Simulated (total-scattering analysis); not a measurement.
# Bhatia–Thornton structure factors of liquid Cu₈₁Zr₁₉

Liquid Cu₈₁Zr₁₉ at 1850 K, in a periodic box of 300 atoms; classical molecular dynamics, Finnis-Sinclair Cu-Zr potential (Mendelev, file CuZr_mm.eam.fs of the LAMMPS distribution). The density is 7.33 g/cm³. All curves are averages over 8.0 ps. How it was made: 300 atoms placed at random at 7.39 g/cm³, melted at 2870 K for 8 ps, cooled at 200 K/ps. Whether it lies above its melting point isn't tested.

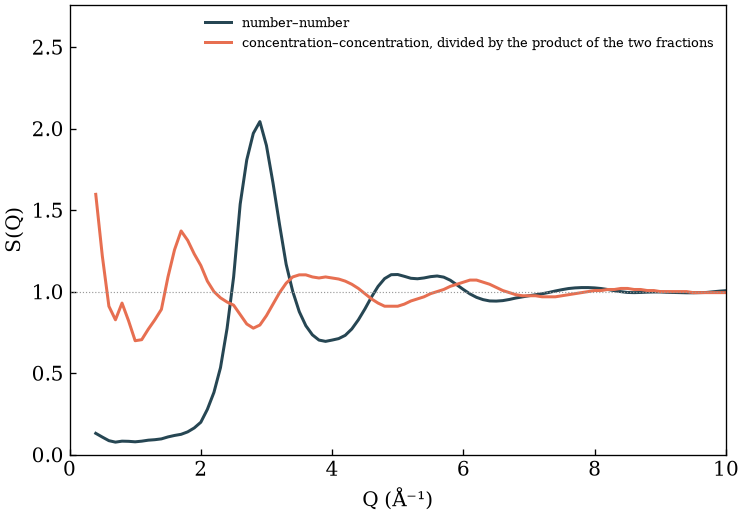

The number–number function only asks where atoms sit, not which kind they are. It is highest at 2.88 Å⁻¹. The concentration function asks how Zr and Cu are spread over those places. It would be 1 at every Q in a random mix; here it lies between 0.70 and 1.60. Counted within 3.8 Å, 80 % of the neighbours of Zr are Cu, which makes up 81 % of all atoms, and 20 % of those of Cu are Zr (19 % of all atoms): there is hardly any preference.

Values given without a source come from calculations.

Run time: 12 s on 1 thread of Intel Xeon 6975P-C (Granite Rapids), shared host (LAMMPS, dynamics of 14145 steps in all, Zr29Cu121, 300 atoms).
